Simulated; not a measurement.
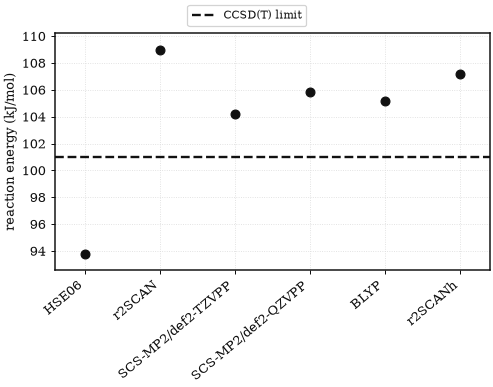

Electronic reaction energy of C₂H₅FSi (F[SiH]1CC1) + H₂ ([H][H]) → C₂H₆Si (C1C[SiH2]1) + HF (F) (SMILES in brackets) at several levels (functionals in def2-TZVPP unless a basis is named), isolated molecules at PBE0-D4 triple-zeta geometries, minima by their frequencies, no zero-point or thermal terms. The line is frozen-core CCSD(T) at the basis limit (MP2 extrapolated from triple and quadruple zeta, plus CCSD(T) less MP2 in a smaller set). The distance of SCS-MP2/def2-TZVPP and SCS-MP2/def2-QZVPP to the limit includes basis error.

Which level comes closest to the line (CCSD(T) limit), and which misses most?

Closest SCS-MP2/def2-TZVPP (104.2 kJ/mol), against 101.0 kJ/mol; farthest r2SCAN (109.0 kJ/mol).

Give the values.

| level | kJ/mol | less CCSD(T) limit |
| --- | --- | --- |
| HSE06 | 93.8 | −7.2 |
| r2SCAN | 109.0 | 8.0 |
| SCS-MP2/def2-TZVPP | 104.2 | 3.2 |
| SCS-MP2/def2-QZVPP | 105.8 | 4.9 |
| BLYP | 105.2 | 4.2 |
| r2SCANh | 107.2 | 6.2 |
| CCSD(T) limit | 101.0 | 0.0 |
